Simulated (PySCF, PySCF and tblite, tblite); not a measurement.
# C₅H₉FO: a path driven as ring inversion, and NMR exchange, part 2 of 2

PySCF and tblite. Atoms count from 0. The steps go on from the part before.

## 11. Shieldings, saddle of leg 2: PBE0/pcSseg-1

Job settings and geometry (Å):

```
{"job": {"kind": "nmr", "xc": "PBE0", "basis": "pcSseg-1", "pop": false}, "charge": 0, "multiplicity": 1}
F     -1.165648     1.876710     1.371806
C     -0.626108     1.401781     0.176940
C      0.811360     0.959881     0.493389
C      1.199298    -0.337933    -0.202998
C      0.096748    -1.352421     0.070446
C     -1.169802    -0.857669    -0.609312
O     -1.530566     0.485535    -0.312157
H     -0.641142     2.282510    -0.488343
H      0.866272     0.808780     1.574104
H      1.495529     1.767035     0.232025
H      1.296888    -0.180400    -1.279720
H      2.159583    -0.685055     0.179831
H      0.347983    -2.335147    -0.328764
H     -0.060979    -1.443624     1.146718
H     -1.042718    -0.929152    -1.700043
H     -2.036700    -1.460830    -0.323920
```

What it wrote:

```text
coarse grid: 13184 points
cycle   1  E = -370.4005363972  dE =  9.160e-01  |g| = 7.265e-01  |ddm| = 3.390e+00
cycle   2  E = -370.3279435700  dE =  7.259e-02  |g| = 1.007e+00  |ddm| = 1.151e+00
cycle   3  E = -370.4947941641  dE = -1.669e-01  |g| = 7.317e-02  |ddm| = 6.899e-01
cycle   4  E = -370.4956405202  dE = -8.464e-04  |g| = 3.589e-02  |ddm| = 7.304e-02
cycle   5  E = -370.4959256788  dE = -2.852e-04  |g| = 6.950e-03  |ddm| = 3.226e-02
cycle   6  E = -370.4959332693  dE = -7.591e-06  |g| = 2.850e-03  |ddm| = 6.483e-03
final grid: 127200 points
cycle   7  E = -370.5565362833  dE = -3.757e-05  |g| = 1.314e-02  |ddm| = 2.823e-02
cycle   8  E = -370.5565004236  dE =  3.586e-05  |g| = 1.939e-02  |ddm| = 2.069e-02
cycle   9  E = -370.5565687147  dE = -6.829e-05  |g| = 1.173e-03  |ddm| = 1.292e-02
cycle  10  E = -370.5565690016  dE = -2.870e-07  |g| = 3.145e-04  |ddm| = 1.226e-03
cycle  11  E = -370.5565690212  dE = -1.954e-08  |g| = 8.805e-05  |ddm| = 3.011e-04
cycle  12  E = -370.5565690222  dE = -1.021e-09  |g| = 3.551e-05  |ddm| = 6.907e-05
cycle  13  E = -370.5565690224  dE = -1.824e-10  |g| = 5.046e-06  |ddm| = 2.465e-05
converged SCF energy = -370.5565690224

GIAO shielding tensors (ppm)
atom      isotropic    diamagn.    paramagn.     s11        s22        s33       span
  0 F      283.347     473.256    -189.909    195.737    302.440    351.866    156.129
  1 C       77.005     236.904    -159.899     50.177     74.316    106.522     56.345
  2 C      150.362     249.908     -99.546    133.626    153.101    164.359     30.733
  3 C      164.565     248.278     -83.713    152.659    169.682    171.354     18.695
  4 C      158.556     249.936     -91.380    152.509    155.469    167.691     15.182
  5 C      116.855     242.114    -125.260     92.797    105.279    152.487     59.690
  6 O      260.298     395.107    -134.809    170.437    294.333    316.126    145.689
  7 H       25.671      27.795      -2.123     22.853     24.236     29.925      7.072
  8 H       29.815      30.696      -0.880     26.021     29.031     34.394      8.373
  9 H       29.436      29.746      -0.310     25.628     27.729     34.951      9.322
 10 H       30.377      31.083      -0.706     26.937     28.003     36.192      9.255
 11 H       29.987      30.180      -0.193     25.477     27.433     37.051     11.574
 12 H       30.211      29.985       0.226     26.013     27.493     37.127     11.114
 13 H       30.000      31.162      -1.162     27.127     27.677     35.198      8.071
 14 H       27.628      29.176      -1.547     22.852     26.751     33.282     10.430
 15 H       27.262      28.159      -0.897     22.649     26.588     32.550      9.900
```

Wall time 16 s (1 thread of Intel Xeon 6975P-C, shared host); peak memory 0.83 GiB.

Key values: HOMO -7.73 eV, LUMO 1.21 eV; dipole 3.20 D.

Orbitals, density, ELF and potential are computed afterwards from the orbital file.

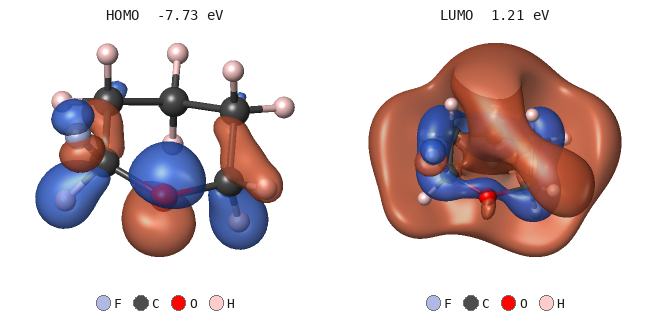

Frontier orbitals at PBE0/pcSseg-1; each surface holds 70 % of the orbital's density, blue and red mark the sign.

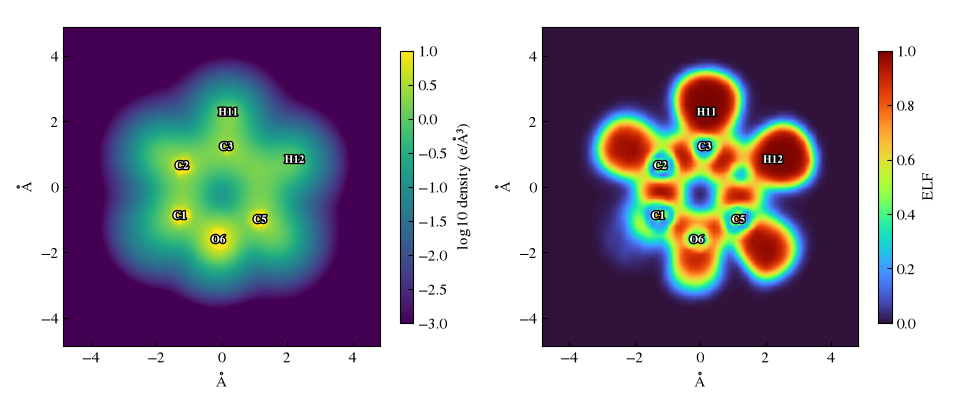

Density (left) and ELF (right) in a plane through or near 7 of the atoms.

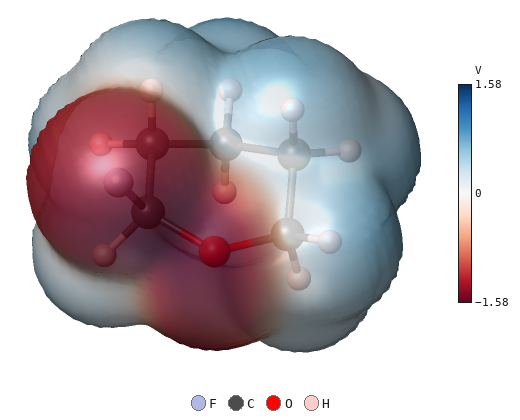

Electrostatic potential on the surface of density 0.002 e/bohr³; red is low, blue high. It runs from -1.58 V near O6 to 0.87 V near H12.

## 12. Shieldings, end: PBE0/pcSseg-1

Job settings and geometry (Å):

```
{"job": {"kind": "nmr", "xc": "PBE0", "basis": "pcSseg-1", "pop": false}, "charge": 0, "multiplicity": 1}
F     -1.052326     2.408868     0.891640
C     -0.612303     1.358479     0.140240
C      0.777250     0.931055     0.608891
C      1.204891    -0.307966    -0.174662
C      0.124976    -1.380398    -0.041074
C     -1.222164    -0.796900    -0.466569
O     -1.558607     0.348684     0.288281
H     -0.583391     1.715444    -0.909710
H      0.715640     0.703170     1.674609
H      1.474991     1.756372     0.466001
H      1.333249    -0.046956    -1.228465
H      2.159744    -0.677870     0.200941
H      0.358354    -2.245767    -0.661539
H      0.058135    -1.704581     0.998714
H     -1.194861    -0.538069    -1.536970
H     -2.035125    -1.503219    -0.292265
```

What it wrote:

```text
coarse grid: 13184 points
cycle   1  E = -370.4113549007  dE =  9.418e-01  |g| = 7.173e-01  |ddm| = 3.404e+00
cycle   2  E = -370.3360394365  dE =  7.532e-02  |g| = 1.001e+00  |ddm| = 1.229e+00
cycle   3  E = -370.5041297668  dE = -1.681e-01  |g| = 8.067e-02  |ddm| = 7.683e-01
cycle   4  E = -370.5051375798  dE = -1.008e-03  |g| = 3.959e-02  |ddm| = 8.223e-02
cycle   5  E = -370.5054690469  dE = -3.315e-04  |g| = 6.820e-03  |ddm| = 3.439e-02
cycle   6  E = -370.5054757824  dE = -6.735e-06  |g| = 2.831e-03  |ddm| = 6.090e-03
final grid: 127200 points
cycle   7  E = -370.5664583932  dE = -4.632e-05  |g| = 1.236e-02  |ddm| = 3.183e-02
cycle   8  E = -370.5664266952  dE =  3.170e-05  |g| = 1.826e-02  |ddm| = 1.988e-02
cycle   9  E = -370.5664868327  dE = -6.014e-05  |g| = 1.080e-03  |ddm| = 1.243e-02
cycle  10  E = -370.5664870742  dE = -2.414e-07  |g| = 2.986e-04  |ddm| = 1.248e-03
cycle  11  E = -370.5664870931  dE = -1.897e-08  |g| = 7.232e-05  |ddm| = 3.137e-04
cycle  12  E = -370.5664870940  dE = -8.273e-10  |g| = 3.243e-05  |ddm| = 7.254e-05
cycle  13  E = -370.5664870941  dE = -1.492e-10  |g| = 4.777e-06  |ddm| = 2.295e-05
converged SCF energy = -370.5664870941

GIAO shielding tensors (ppm)
atom      isotropic    diamagn.    paramagn.     s11        s22        s33       span
  0 F      321.104     470.076    -148.972    242.490    356.083    364.738    122.248
  1 C       71.436     240.239    -168.803     53.736     66.818     93.753     40.016
  2 C      151.279     249.529     -98.249    144.076    148.138    161.623     17.547
  3 C      161.439     248.110     -86.671    155.278    158.988    170.051     14.773
  4 C      158.177     248.890     -90.712    149.919    157.237    167.375     17.456
  5 C      117.179     244.494    -127.315     87.771    111.621    152.145     64.373
  6 O      241.995     397.061    -155.066    212.702    225.162    288.122     75.420
  7 H       26.313      29.155      -2.842     23.574     25.652     29.713      6.139
  8 H       30.180      30.438      -0.258     26.975     28.637     34.927      7.952
  9 H       29.924      29.773       0.152     25.773     28.256     35.744      9.971
 10 H       30.335      31.138      -0.804     26.781     28.417     35.806      9.025
 11 H       29.847      29.981      -0.134     24.955     27.489     37.096     12.141
 12 H       30.495      29.990       0.505     26.346     27.861     37.278     10.932
 13 H       30.207      30.676      -0.468     26.713     27.949     35.961      9.248
 14 H       28.121      29.761      -1.640     23.218     27.689     33.457     10.239
 15 H       27.420      28.456      -1.036     22.497     26.713     33.050     10.554
```

Wall time 13 s (1 thread of Intel Xeon 6975P-C, shared host); peak memory 0.77 GiB.

In short: HOMO -7.55 eV, LUMO 1.35 eV; dipole 3.17 D.

## 13. Single-point energy, saddle of leg 1: PBE0/pcSseg-1

Job settings and geometry (Å):

```
{"job": {"kind": "sp", "xc": "PBE0", "basis": "pcSseg-1", "pop": false}, "charge": 0, "multiplicity": 1}
F     -1.399274     1.932207     0.913019
C     -0.640281     1.401645    -0.143090
C      0.725458     1.010138     0.454306
C      1.228329    -0.425007     0.181244
C      0.198359    -1.341715    -0.490389
C     -1.210179    -0.862894    -0.170484
O     -1.377720     0.425125    -0.747003
H     -0.560877     2.228468    -0.861183
H      0.628593     1.150534     1.532207
H      1.465870     1.728646     0.104597
H      2.122645    -0.382876    -0.441125
H      1.522743    -0.864404     1.135475
H      0.315544    -1.308978    -1.575258
H      0.336685    -2.371312    -0.162010
H     -1.966935    -1.492008    -0.640810
H     -1.388959    -0.827569     0.910503
```

What it wrote:

```text
coarse grid: 13184 points
cycle   1  E = -370.4034864577  dE =  8.973e-01  |g| = 7.176e-01  |ddm| = 3.418e+00
cycle   2  E = -370.3355326451  dE =  6.795e-02  |g| = 9.869e-01  |ddm| = 1.075e+00
cycle   3  E = -370.4951584913  dE = -1.596e-01  |g| = 6.918e-02  |ddm| = 6.359e-01
cycle   4  E = -370.4959143280  dE = -7.558e-04  |g| = 3.389e-02  |ddm| = 6.808e-02
cycle   5  E = -370.4961672777  dE = -2.529e-04  |g| = 6.833e-03  |ddm| = 2.987e-02
cycle   6  E = -370.4961747433  dE = -7.466e-06  |g| = 2.826e-03  |ddm| = 6.318e-03
final grid: 127200 points
cycle   7  E = -370.5576205625  dE = -3.722e-05  |g| = 1.298e-02  |ddm| = 2.780e-02
cycle   8  E = -370.5575856063  dE =  3.496e-05  |g| = 1.916e-02  |ddm| = 1.964e-02
cycle   9  E = -370.5576520176  dE = -6.641e-05  |g| = 1.199e-03  |ddm| = 1.214e-02
cycle  10  E = -370.5576523151  dE = -2.975e-07  |g| = 3.262e-04  |ddm| = 1.198e-03
cycle  11  E = -370.5576523351  dE = -1.992e-08  |g| = 9.413e-05  |ddm| = 3.049e-04
cycle  12  E = -370.5576523362  dE = -1.144e-09  |g| = 3.271e-05  |ddm| = 6.791e-05
cycle  13  E = -370.5576523364  dE = -1.617e-10  |g| = 4.969e-06  |ddm| = 2.466e-05
converged SCF energy = -370.5576523364
```

It took 6.7 s on 1 thread of Intel Xeon 6975P-C, shared host; peak memory 0.61 GiB.

Key values: HOMO -8.11 eV, LUMO 1.10 eV; dipole 2.68 D.

Single-point energy, minimum 1: PBE0/pcSseg-1:

Job settings and geometry (Å):

```
{"job": {"kind": "sp", "xc": "PBE0", "basis": "pcSseg-1", "pop": false}, "charge": 0, "multiplicity": 1}
F     -1.320893     1.111210     1.365002
C     -0.616741     1.336205     0.182086
C      0.867558     1.022193     0.431680
C      1.218904    -0.338311    -0.172305
C      0.060373    -1.292274     0.098910
C     -1.168802    -0.797547    -0.667731
O     -1.186529     0.621190    -0.836155
H     -0.782349     2.395532    -0.054025
H      1.029666     1.012305     1.510486
H      1.484888     1.807576    -0.002939
H      1.358438    -0.239246    -1.250841
H      2.145647    -0.713896     0.261244
H      0.298755    -2.307421    -0.217132
H     -0.146932    -1.305693     1.170698
H     -1.180918    -1.191878    -1.686857
H     -2.090635    -1.105301    -0.158795
```

What it wrote:

```text
coarse grid: 13184 points
cycle   1  E = -370.4120064459  dE =  9.135e-01  |g| = 7.106e-01  |ddm| = 3.412e+00
cycle   2  E = -370.3504295425  dE =  6.158e-02  |g| = 9.594e-01  |ddm| = 1.052e+00
cycle   3  E = -370.5019065299  dE = -1.515e-01  |g| = 6.876e-02  |ddm| = 6.319e-01
cycle   4  E = -370.5026345207  dE = -7.280e-04  |g| = 3.354e-02  |ddm| = 6.826e-02
cycle   5  E = -370.5028755596  dE = -2.410e-04  |g| = 7.169e-03  |ddm| = 3.023e-02
cycle   6  E = -370.5028834222  dE = -7.863e-06  |g| = 3.026e-03  |ddm| = 6.694e-03
final grid: 127200 points
cycle   7  E = -370.5638750120  dE = -4.076e-05  |g| = 1.293e-02  |ddm| = 3.055e-02
cycle   8  E = -370.5638401489  dE =  3.486e-05  |g| = 1.909e-02  |ddm| = 2.086e-02
cycle   9  E = -370.5639064771  dE = -6.633e-05  |g| = 1.175e-03  |ddm| = 1.281e-02
cycle  10  E = -370.5639067550  dE = -2.779e-07  |g| = 3.354e-04  |ddm| = 1.201e-03
cycle  11  E = -370.5639067754  dE = -2.037e-08  |g| = 8.675e-05  |ddm| = 2.852e-04
cycle  12  E = -370.5639067763  dE = -9.252e-10  |g| = 3.342e-05  |ddm| = 6.265e-05
cycle  13  E = -370.5639067765  dE = -1.801e-10  |g| = 3.981e-06  |ddm| = 2.460e-05
converged SCF energy = -370.5639067765
```

Wall time 6.7 s (1 thread of Intel Xeon 6975P-C, shared host); peak memory 0.6 GiB.

This run: HOMO -7.79 eV, LUMO 1.37 eV; dipole 2.04 D.

## 14. Barriers, rates and exchange

Job settings and geometry (Å):

```
{"job": {"smiles": "FC1CCCCO1", "charge": 0, "mult": 1, "motion": "ring", "what": "6-membered ring", "atoms": [1, 2, 3, 4, 5, 6], "ring": [1, 2, 3, 4, 5, 6], "study": "path", "level": {"kind": "nmr", "xc": "PBE0", "basis": "pcSseg-1"}, "fields": [250, 800, 900], "first": 2, "seed": 694, "kind": "path"}, "charge": 0, "multiplicity": 1}
F     -1.064654     1.311473     1.456449
C     -0.622587     1.375514     0.136849
C      0.870493     1.049669     0.117145
C      1.083528    -0.427603     0.441798
C      0.225886    -1.268369    -0.501198
C     -1.229506    -0.830808    -0.366426
O     -1.392861     0.556505    -0.648710
H     -0.822681     2.404688    -0.191211
H      1.377980     1.688227     0.840360
H      1.246720     1.275959    -0.881868
H      2.138559    -0.685862     0.340342
H      0.782501    -0.615898     1.474701
H      0.554273    -1.117573    -1.531686
H      0.308149    -2.328412    -0.260282
H     -1.871956    -1.339915    -1.086356
H     -1.591444    -1.038650     0.648682
```

What it wrote:

```text
stationary points (kcal/mol above the start)
  n  kind          group   xTB      DFT    lowest mode
  0  minimum      C1       0.00     0.00     141.6
  1  saddle       C1       7.69     8.82    -166.5
  2  intermediate C1       3.86     4.76      69.2
  3  saddle       C1       8.24     9.49    -146.3
  4  minimum      C1       3.65     3.19     140.0

GFN2-xTB energies: T/K, barrier G, reaction G (kcal/mol), k forward, k back (1/s)
 150.00     7.75     3.50       10.7   1.34e+06
 200.00     7.79     3.49   8.19e+03    5.4e+07
 250.00     7.85     3.49    4.4e+05   4.93e+08
 298.15     7.92     3.48   5.76e+06   2.04e+09
 350.00     8.02     3.47   4.15e+07   6.08e+09
 400.00     8.13     3.46   1.71e+08   1.32e+10
 500.00     8.39     3.44   1.23e+09   3.91e+10

PBE0/pcSseg-1 + D3(BJ) energies: T/K, barrier G, reaction G (kcal/mol), k forward, k back (1/s)
 150.00     9.00     3.03      0.181   4.77e+03
 200.00     9.04     3.03        389   7.96e+05
 250.00     9.09     3.02   3.87e+04    1.7e+07
 298.15     9.17     3.01   7.53e+05   1.22e+08
 350.00     9.27     3.00   7.35e+06   5.52e+08
 400.00     9.38     2.99   3.77e+07   1.63e+09
 500.00     9.64     2.97   3.68e+08   7.33e+09
```

Barriers by level (kcal/mol; entropies in cal/(mol K)). Zero-point and thermal terms come from xTB in every row. ΔG‡ leaves symmetry out; the rate counts one path and all 2 saddles; effective ΔG‡, where given, is the barrier that would give that rate by Eyring's equation alone:

```
                 level   ΔE‡  with zero-point   ΔH‡   ΔS‡  ΔG‡ (298 K)  ΔE of reaction  k at 298 K (1/s)  effective ΔG‡
              GFN2-xTB  8.24             7.79  7.52  -1.3         7.92            3.65           5.8e+06           8.23
PBE0/pcSseg-1 + D3(BJ)  9.49             9.04  8.77  -1.3         9.17            3.19           7.5e+05           9.44
```

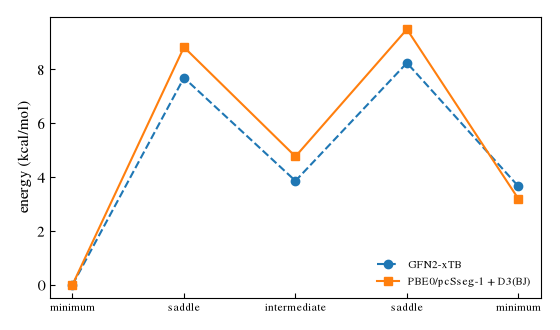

The xTB stationary points, at both levels.

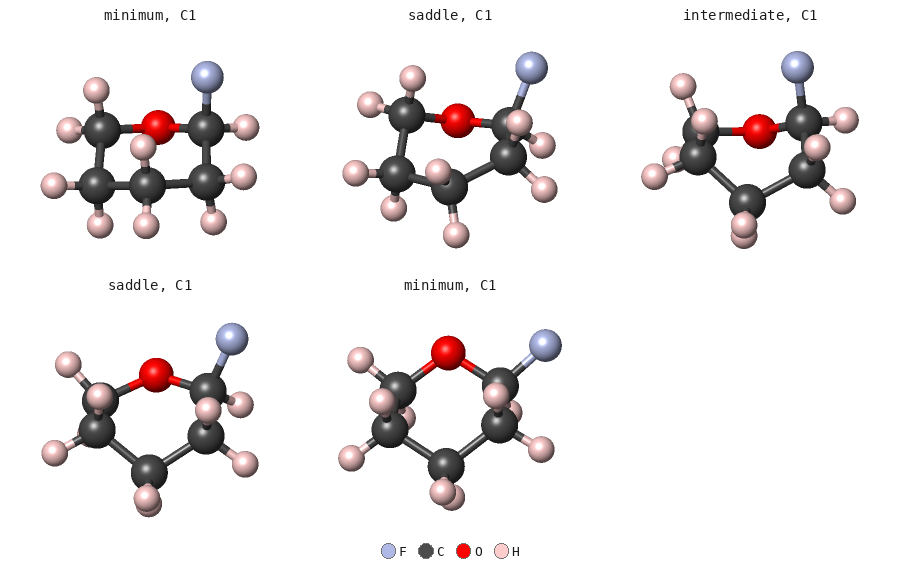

The stationary points in order.

Sites that the driver pairs across this motion, and where their lines would merge (no couplings; faster rotations, inversion at nitrogen or exchange between molecules can average them sooner):

```
nucleus        sites: shielding (ppm)  proton frequency (MHz)  spread (Hz)  coalescence (K)  lines at 298 K
    ¹⁹F    F0: 333.8; F0 (end): 321.1                     900        10732        not given               –
    ¹³C    C5: 122.3; C5 (end): 117.2                     900         1154        not given               –
    ¹³C      C1: 76.4; C1 (end): 71.4                     900         1128        not given               –
    ¹³C    C3: 165.6; C3 (end): 161.4                     900          952        not given               –
     ¹H  H12: 30.04; H12 (end): 30.50                     900          410        not given               –
     ¹H    H7: 25.86; H7 (end): 26.31                     900          406        not given               –
    ¹³C    C2: 152.8; C2 (end): 151.3                     900          354        not given               –
    ¹⁷O    O6: 244.6; O6 (end): 242.0                     900          322        not given               –
```

A dash: the driver gave no coalescence for this row (it judged the minor form too scarce).

Rows that set an atom against itself at the end compare its shielding in the two forms.

Lines of quadrupolar nuclei are broad, so their coalescence could hardly be seen.

## 15. Summary of results

This closing draws on all 2 parts.

```
                        quantity                             value
barrier (PBE0/pcSseg-1 + D3(BJ))  ΔE‡ 9.5, ΔG‡(298 K) 9.2 kcal/mol
              barrier (GFN2-xTB)                  ΔE‡ 8.2 kcal/mol
                   rate at 298 K                       7.5e+05 s⁻¹
                 end of the path       3.2 kcal/mol from the start
```

**Reading.** The barrier is 9.5 kcal/mol at the DFT level (xTB: 8.2); with thermal terms and the count of paths the DFT value gives a rate of 7.5e+05 s⁻¹ at 298 K. An error of 1.4 kcal/mol changes that rate tenfold. It was not proven that each saddle links the two ends.
